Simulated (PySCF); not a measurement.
C$_{4}$H$_{5}$BCl$_{2}$ (SMILES CC1=C[C@H]1B(Cl)Cl)

Input file:

```
{"job": {"kind": "uv", "xc": "B3LYP", "basis": "def2-SVPD", "nstates": 8, "ntriplets": 3}, "charge": 0, "multiplicity": 1}
C     -1.805799     0.477022     0.179712
C     -0.635422    -0.388965     0.094957
C      0.022170    -1.453749    -0.201162
C      0.862477    -0.345975     0.455158
B      1.841477     0.508217    -0.372784
Cl     3.246623     1.204847     0.343607
Cl     1.538464     0.805838    -2.050550
H     -2.690687    -0.041570    -0.183980
H     -1.966444     0.788181     1.211808
H     -1.640429     1.372129    -0.419890
H      0.130235    -2.432113    -0.592378
H      1.098532    -0.494548     1.509475
```

Run with:

```sh
OMP_NUM_THREADS=1 python probes_run.py task.json out
```

Geometry: GFN2-xTB.

These are results of B3LYP/def2-SVPD, SCF density, gas phase (PySCF), not measurements.

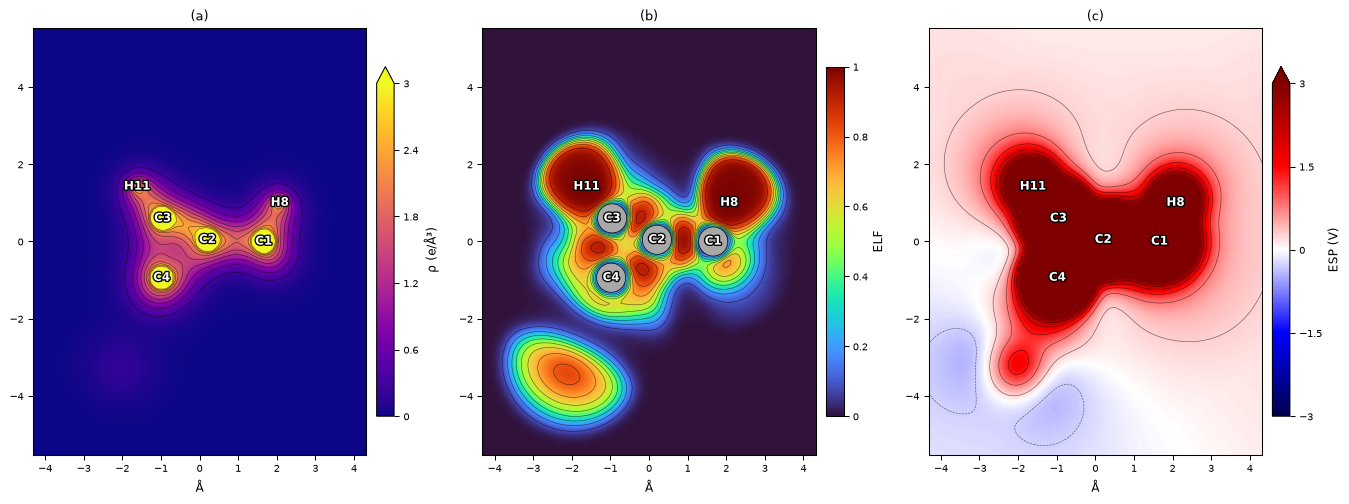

Figure 1. (a) electron density; (b) electron localisation function; (c) electrostatic potential on the plane of atoms C1, C2 and C3. Grey discs cover the atomic cores in the ELF map.

> What does the map show?

- The section cuts through C and H sites.
- C–C (1.29 Å): ρ is about 2.3 e/Å³ halfway; the ELF peaks at about 0.85 between the atoms; a short, multiple covalent bond.
- C–H (1.06 Å): ρ at the midpoint is about 2.1 e/Å³; the ELF climbs to about 1 towards the hydrogen, as it does in any bond to H (a covalent bond by its length).
- C–C (1.46 Å): the density is about 1.8 e/Å³ at the midpoint; the ELF peaks at about 0.95 between the atoms (a covalent bond).
- The ELF also peaks beside Cl6, away from the bonds: lone-pair regions.
- In this plane, outside the dense part of the molecule, the potential is most negative (−0.4 V) near Cl6, which lies off the plane.

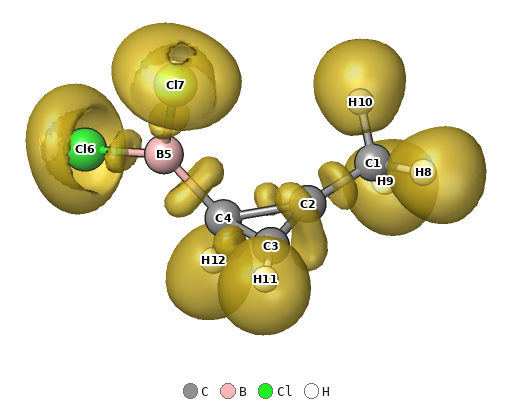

Figure 2. Isosurface of the electron localisation function at 0.85 (yellow), seen at a tilt. Only the valence region is drawn (cores and ρ < 0.01 e/Å³ removed).

> Describe the localisation domains.

The surface consists of one region between bonded B–C atoms (shared pairs), two regions between bonded B–Cl atoms (shared pairs), four regions between bonded C–C atoms (shared pairs), five regions around hydrogen nuclei and two rings or bowls of non-bonding electrons around Cl.


 C–B (1.54 Å): the ELF peaks at about 1 between the atoms (a covalent bond).

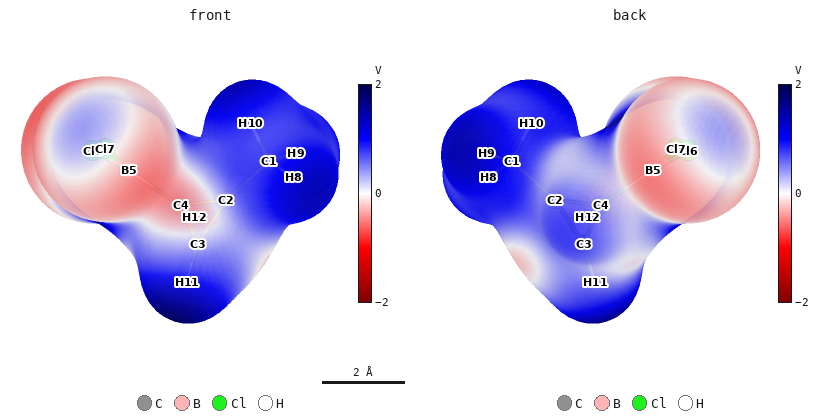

Figure 3. The electrostatic potential painted on the density surface at 0.004 e/bohr³, seen from the front and from behind; the colour scale runs from red (negative) to blue (positive).

> Where is the surface potential most negative and most positive?

The most negative region (about −0.6 V) lies over Cl6 and Cl7, the most positive (about +1.8 V) over B5 and H11. Cl6 shows a σ-hole: about +0.4 V at the tip opposite its bond, against about −0.4 V on its flanks. Cl7 shows a σ-hole: about +0.4 V at the tip opposite its bond, against about −0.4 V on its flanks.

Time and hardware: the TDDFT B3LYP/def2-SVPD run behind this (12 atoms in its input) took 34 s (wall time) on one thread of Arm Neoverse V1, with a peak memory of 0.76 GiB. The host was shared, so the time is rough.
